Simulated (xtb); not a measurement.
**GFN0-xTB run of C3H5Ga (SMILES CC#[C][GaH2])**

What is the energy change on altering one bond length of C3H5Ga at GFN0-xTB? 

The calculation is run with xtb 6.7.1.

10 further runs of the same task are left out: 1 that didn't finish, 9 set aside as unsound or not needed.

## 1. The system as given

C3H5Ga has 9 atoms, charge 0, and is taken as a singlet. As SMILES, `CC#[C][GaH2]`. The shape comes from GFN2-xTB, which is rough for such elements, and wasn't checked as a minimum.

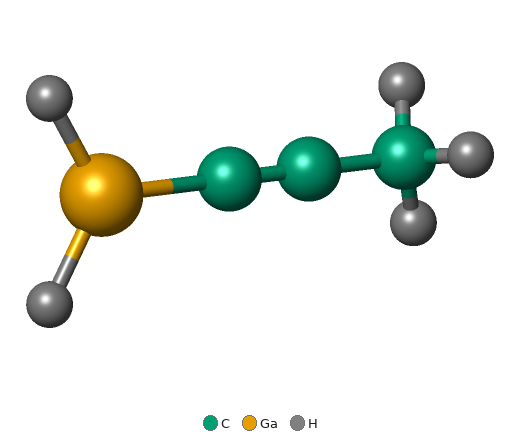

Viewed from a chosen angle; carbon teal, gallium amber, hydrogen grey.

## 2. Energy and forces at GFN0-xTB

Contents of geom.xyz:

```xyz
9

C     -1.41056000     1.02542000    -1.06477000
C     -0.41423000     0.29739000    -0.30908000
C      0.42738000    -0.30872000     0.32199000
Ga     1.76787000    -1.28633000     1.33537000
H     -1.02127000     2.00387000    -1.34544000
H     -2.30882000     1.16155000    -0.46328000
H     -1.66934000     0.47443000    -1.96855000
H      2.65760000    -2.36506000     0.63326000
H      1.97135000    -1.00257000     2.86051000
```

Started as:

```bash
$ xtb geom.xyz --grad --gfn 0 > xtb.out 2> xtb.err
```

What it wrote:

```text
* xtb version 6.7.1
[...]
          :  # basis functions                  32          :
[...]
          :  # electrons                        20          :
[...]
 Zeroth order Hamiltonian       ...        0 min,  0.000 sec ( 14.910%)
[...]
         ::                     SUMMARY                     ::
         :::::::::::::::::::::::::::::::::::::::::::::::::::::
         :: total energy             -10.348684876806 Eh    ::
         :: gradient norm              0.012479914822 Eh/a0 ::
         :: HOMO-LUMO gap              5.667769200323 eV    ::
         ::.................................................::
         :: H0 energy                -10.499567297335 Eh    ::
         :: repulsion energy           0.190151129019 Eh    ::
         :: electrostat energy        -0.037459349827 Eh    ::
         :: -> Gsolv                   0.000000000000 Eh    ::
         ::    -> Gsasa                0.000000000000 Eh    ::
         ::    -> Gshift               0.000000000000 Eh    ::
         :: dispersion energy         -0.001809358664 Eh    ::
         :: short-range corr.          0.000000000000 Eh    ::
         :: add. restraining           0.000000000000 Eh    ::
         :: total charge              -0.000000000000 e     ::
         :::::::::::::::::::::::::::::::::::::::::::::::::::::
[...]
        10        2.0000           -0.4480105             -12.1910 (HOMO)
        11                         -0.2397238              -6.5232 (LUMO)
[...]
     #   Z          covCN         q      C6AA      α(0)
     1   6          3.753    -0.281    29.417     7.827
     2   6          1.962    -0.040    32.698     9.224
     3   6          1.848    -0.292    40.776    10.303
     4  31          2.673     0.478   241.220    34.011
     5   1          0.925     0.099     1.797     2.097
     6   1          0.925     0.099     1.798     2.097
     7   1          0.925     0.099     1.797     2.097
     8   1          0.902    -0.081     4.939     3.477
     9   1          0.902    -0.081     4.940     3.478
[...]
     #   Z sym  total        # sym  WBO       # sym  WBO       # sym  WBO
 ---------------------------------------------------------------------------
     1   6      3.974 --     2      1.044     7      0.960     6      0.959
                             5      0.959
     2   6      3.933 --     3      2.787     1      1.044
     3   6      3.696 --     2      2.787     4      0.773
     4  31      2.573 --     9      0.845     8      0.845     3      0.773
     5   1      0.986 --     1      0.959
     6   1      0.986 --     1      0.959
     7   1      0.986 --     1      0.960
     8   1      0.873 --     4      0.845
     9   1      0.873 --     4      0.845
 ---------------------------------------------------------------------------
[...]
          | TOTAL ENERGY              -10.348684876806 Eh   |
          | GRADIENT NORM               0.012479914822 Eh/α |
          | HOMO-LUMO GAP               5.667769200323 eV   |
           -------------------------------------------------
[...]
```

Standard error:

```text
normal termination of xtb
```

Wall time 0.03 s (1 thread of Arm Neoverse N1, shared host).

## 3. The distorted shape at the same level

Contents of .CHRG:

```
0
```

Contents of .UHF:

```
0
```

Contents of input.xyz:

```xyz
9
C3H5Ga
C     -1.203536     1.466211    -0.341747
C     -0.207206     0.738181     0.413943
C      0.634404     0.132071     1.045013
Ga     1.974894    -0.845539     2.058393
H     -0.814246     2.444661    -0.622417
H     -2.101796     1.602341     0.259743
H     -1.669340     0.474430    -1.968550
H      2.864624    -1.924269     1.356283
H      2.178374    -0.561779     3.583533
```

Started as:

```bash
$ xtb input.xyz --json --gfn 0 --grad > out.txt
```

What it wrote, shortened:

```text
* xtb version 6.7.1
[...]
          :  # basis functions                  32          :
[...]
          :  # electrons                        20          :
[...]
 Zeroth order Hamiltonian       ...        0 min,  0.000 sec ( 14.094%)
[...]
         ::                     SUMMARY                     ::
         :::::::::::::::::::::::::::::::::::::::::::::::::::::
         :: total energy             -10.243675266659 Eh    ::
         :: gradient norm              0.070403854248 Eh/a0 ::
         :: HOMO-LUMO gap              2.671541859724 eV    ::
         ::.................................................::
         :: H0 energy                -10.373257363354 Eh    ::
         :: repulsion energy           0.171141222307 Eh    ::
         :: electrostat energy        -0.039554469016 Eh    ::
         :: -> Gsolv                   0.000000000000 Eh    ::
         ::    -> Gsasa                0.000000000000 Eh    ::
         ::    -> Gshift               0.000000000000 Eh    ::
         :: dispersion energy         -0.002004656596 Eh    ::
         :: short-range corr.          0.000000000000 Eh    ::
         :: add. restraining           0.000000000000 Eh    ::
         :: total charge               0.000000000000 e     ::
         :::::::::::::::::::::::::::::::::::::::::::::::::::::
[...]
        10        2.0000           -0.4448153             -12.1040 (HOMO)
        11                         -0.3466379              -9.4325 (LUMO)
[...]
          | TOTAL ENERGY              -10.243675266659 Eh   |
          | GRADIENT NORM               0.070403854248 Eh/α |
          | HOMO-LUMO GAP               2.671541859724 eV   |
           -------------------------------------------------
[...]
```

Standard error:

```text
normal termination of xtb
```

Run time: 0.031 s. Hardware: 1 thread of Arm Neoverse N1, shared host.

## 4. Summary of results

Level: GFN0-xTB.

| quantity | value |
| --- | --- |
| first shape: total energy | -10.34868 Eh |
| first shape: dipole moment | 1.97 D |
| first shape: HOMO energy | -12.19 eV |
| first shape: LUMO energy | -6.52 eV |
| first shape: HOMO–LUMO gap | 5.67 eV |
| first shape: dispersion energy | -4.75 kJ/mol |
| first shape: largest force on an atom | 0.435 eV/Å |
| first shape: mean polarisability (D4 model) | 74.6 bohr³ |
| distorted shape: total energy | -10.24368 Eh |
| distorted shape: dipole moment | 3.52 D |
| distorted shape: HOMO energy | -12.10 eV |
| distorted shape: LUMO energy | -9.43 eV |
| distorted shape: HOMO–LUMO gap | 2.67 eV |
| distorted shape: dispersion energy | -5.26 kJ/mol |
| distorted shape: largest force on an atom | 2.754 eV/Å |
| distorted shape: mean polarisability (D4 model) | 79.1 bohr³ |
| energy change with the C1–H7 bond stretched from 1.090 to 1.961 Å | 2.857 eV |

What this shows: With the C1–H7 bond stretched from 1.090 to 1.961 Å the energy rises by 2.86 eV (276 kJ/mol). The first shape isn't relaxed at this level, so the change isn't measured from a minimum. The largest force (first shape) is 0.44 eV/Å: the shape isn't a stationary point for this species at this level.
